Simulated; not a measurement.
**Xe³⁺ in [Kr] 4d9.5 5s2 5p3 4f0.5: an all-electron calculation**

Aim: the levels, the sizes of the orbitals and the parts of the energy of the xenon ion Xe3+.

Program: a radial shooting solver on a logarithmic mesh, Libxc functionals. Level of theory: Dirac Kohn-Sham, BP86, spin-unpolarised, spherical densities, point nucleus; open shells fill j = l - 1/2 first. These are calculated values, not measurements, unless marked.

## (1) The system

| Item | Value |
| --- | --- |
| element | xenon (Z = 54) |
| charge | +3 |
| electrons | 51 |
| configuration | [Kr] 4d9.5 5s2 5p3 4f0.5 |

In the logs a row gives level, spin channel, occupation and eigenvalue; Etot, Ekin, Encl (electron-nucleus), Eh (Hartree) and Exc are energies, all in hartree; err is the last residual, it the number of iterations.

## (2) The calculation

The run's settings:

```text
Z 54
configuration [Kr] 4d9.5 5s2 5p3 4f0.5 6s0 5d0
relativity Dirac
functional b88,p86
spin unpolarised
j_filling energy
nucleus point
c 137.035999084
```

Launch:

```sh
$ python run_ks.py task.json out
```

All runs below come from this command, one after another.

Standard output:

```text
1s1/2   1   2.0000       -1263.88547085
2s1/2   1   2.0000        -197.82516699
2p1/2   1   2.0000        -185.94578703
2p3/2   1   4.0000        -174.00971722
3s1/2   1   2.0000         -41.56765010
3p1/2   1   2.0000         -36.63095765
3p3/2   1   4.0000         -34.36295234
3d3/2   1   4.0000         -25.67867240
3d5/2   1   6.0000         -25.19922711
4s1/2   1   2.0000          -8.59558702
4p1/2   1   2.0000          -6.84391601
4p3/2   1   4.0000          -6.38786510
4d3/2   1   4.0000          -3.54899994
4d5/2   1   5.5000          -3.47447071
5s1/2   1   2.0000          -1.88353599
5p1/2   1   2.0000          -1.43200935
5p3/2   1   1.0000          -1.36730400
4f5/2   1   0.5000          -0.61249638
4f7/2   1   0.0000          -0.60906778
6s1/2   1   0.0000          -0.67109589
5d3/2   1   0.0000          -0.76130896
5d5/2   1   0.0000          -0.75395395
Etot -7447.7293860547015
Ekin 7913.377240805362
Encl -18041.32448082647
Eh 2867.3951558119143
Exc -187.17730184550686
err 2.185426303542242e-09
it 14
```

It took 0.22 s on 1 thread of Arm Neoverse N1, shared host; peak memory 0.24 GiB.

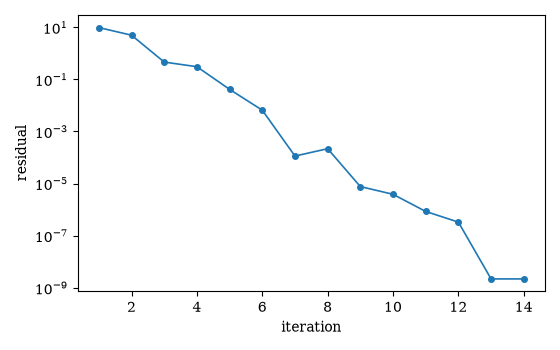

Residual of the self-consistent cycle.

## (3) Shells

Sizes of the orbitals, from the radial functions (bohr):

| level | occupation | energy (eV) | <r> | outermost maximum (interpolated) | 90 % within | nodes |
| --- | --- | --- | --- | --- | --- | --- |
| 1s1/2 | 2 | -34392 | 0.02665 | 0.0171 | 0.0480 | 0 |
| 2s1/2 | 2 | -5383.1 | 0.1142 | 0.0971 | 0.177 | 1 |
| 2p1/2 | 2 | -5059.8 | 0.09619 | 0.0744 | 0.158 | 0 |
| 2p3/2 | 4 | -4735.0 | 0.1020 | 0.0793 | 0.166 | 0 |
| 3s1/2 | 2 | -1131.1 | 0.3060 | 0.279 | 0.450 | 2 |
| 3p1/2 | 2 | -996.78 | 0.2961 | 0.266 | 0.445 | 1 |
| 3p3/2 | 4 | -935.06 | 0.3077 | 0.276 | 0.462 | 1 |
| 3d3/2 | 4 | -698.75 | 0.2786 | 0.224 | 0.438 | 0 |
| 3d5/2 | 6 | -685.71 | 0.2823 | 0.227 | 0.443 | 0 |
| 4s1/2 | 2 | -233.90 | 0.7149 | 0.660 | 1.03 | 3 |
| 4p1/2 | 2 | -186.23 | 0.7432 | 0.676 | 1.08 | 2 |
| 4p3/2 | 4 | -173.82 | 0.7707 | 0.700 | 1.12 | 2 |
| 4d3/2 | 4 | -96.573 | 0.8613 | 0.741 | 1.30 | 1 |
| 4d5/2 | 5.5 | -94.545 | 0.8717 | 0.749 | 1.32 | 1 |
| 5s1/2 | 2 | -51.254 | 1.732 | 1.57 | 2.48 | 4 |
| 5p1/2 | 2 | -38.967 | 1.940 | 1.74 | 2.80 | 3 |
| 5p3/2 | 1 | -37.206 | 2.008 | 1.80 | 2.90 | 3 |
| 5d3/2 | 0 | -20.716 | 2.684 | 2.35 | 3.93 | 2 |
| 5d5/2 | 0 | -20.516 | 2.708 | 2.37 | 3.97 | 2 |
| 6s1/2 | 0 | -18.261 | 3.746 | 3.52 | 5.30 | 5 |
| 4f5/2 | 0.5 | -16.667 | 1.783 | 1.04 | 3.14 | 0 |
| 4f7/2 | 0 | -16.574 | 1.797 | 1.06 | 3.16 | 0 |

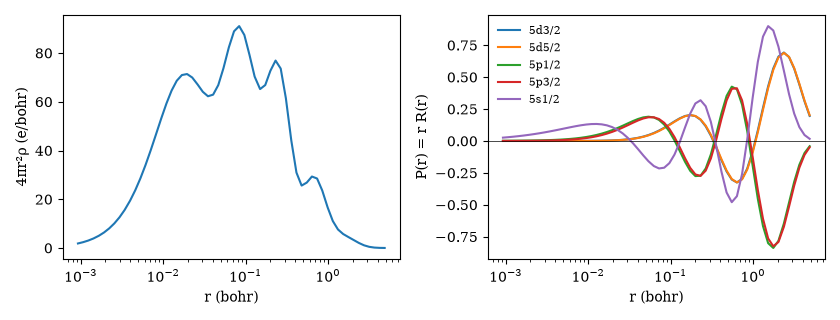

Radial density (left) and radial functions of outer levels (right).

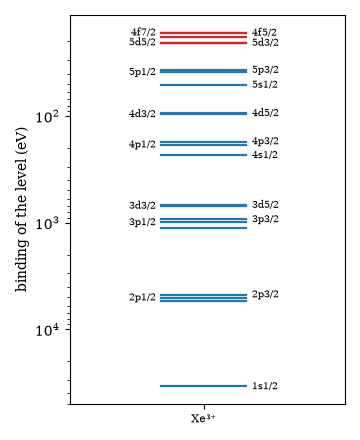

Level scheme on a logarithmic scale; filled levels blue, empty ones red.

Slater integrals of the outer shells (eV):

| integral | shells | value |
| --- | --- | --- |
| F0 | 4f5/2, 4f5/2 | 14.261 |
| F2 | 4f5/2, 4f5/2 | 6.198 |
| F4 | 4f5/2, 4f5/2 | 3.782 |
| F6 | 4f5/2, 4f5/2 | 2.692 |
| F0 | 4f5/2, 5p3/2 | 12.776 |
| F2 | 4f5/2, 5p3/2 | 5.648 |
| G2 | 4f5/2, 5p3/2 | 4.334 |
| G4 | 4f5/2, 5p3/2 | 3.076 |
| F0 | 4f5/2, 5p1/2 | 13.057 |
| F2 | 4f5/2, 5p1/2 | 5.826 |

X-ray form factor f at sin θ/λ (1/Å): 0.05: 50.33, 0.15: 45.89, 0.25: 40.07, 0.4: 32.64, 0.6: 25.45, 1: 17.60, 1.5: 12.47.

## (4) What came out

```
                        quantity                   value
                    total energy     -7447.72939 hartree
exchange-correlation share of it                  2.51 %
                            −T/E                  1.0625
          highest occupied level       4f5/2, -16.667 eV
    most extended occupied level  5p3/2, <r> = 2.01 bohr
 radius at density 0.001 e/bohr³               3.66 bohr
    maxima of the radial density                       4
```

**Reading.** The radial density shows 4 maxima for 5 occupied principal shells; where shells overlap, one shows as a shoulder or not at all. Relativity lifts −T/E to 1.063. This is not the tabulated ground configuration, so its levels and sizes aren't those of the ground state, and no measured value stands beside it.
